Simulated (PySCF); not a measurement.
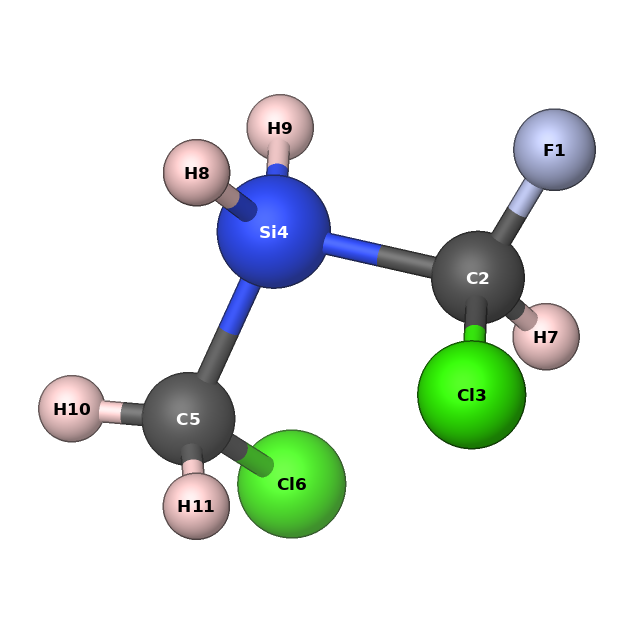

The geometry was computed by an optimisation with GFN2-xTB. No frequency run is at hand to confirm it as a minimum. Level of theory: delta-SCF UKS SCAN, pcX-2 on the ionised atom, pcseg-1 elsewhere, spin-free X2C (PySCF 2.14.0).

Give the core-electron binding energies (to vacuum; p and d levels without spin–orbit splitting) of F1 1s, C2 1s, Cl3 1s, Cl3 2p, Si4 1s, Si4 2p, C5 1s, Cl6 1s, Cl6 2p.

| atom | level | binding energy (eV) |
| --- | --- | --- |
| F1 | 1s | 693.0 |
| C2 | 1s | 294.2 |
| Cl3 | 1s | 2828.9 |
| Cl3 | 2p | 206.9 |
| Si4 | 1s | 1847.1 |
| Si4 | 2p | 107.6 |
| C5 | 1s | 292.2 |
| Cl6 | 1s | 2828.9 |
| Cl6 | 2p | 206.9 |

The geometry is semi-empirical. Around Si such bond lengths and angles can be off by a tenth of an ångström or more and by several degrees, and values that hang on the shape move with them.

The PySCF run behind this (11 atoms in its input) took 2.5 min of wall time on one thread of Arm Neoverse N1, with a peak memory of 0.61 GiB. The host was shared, so the time is rough.
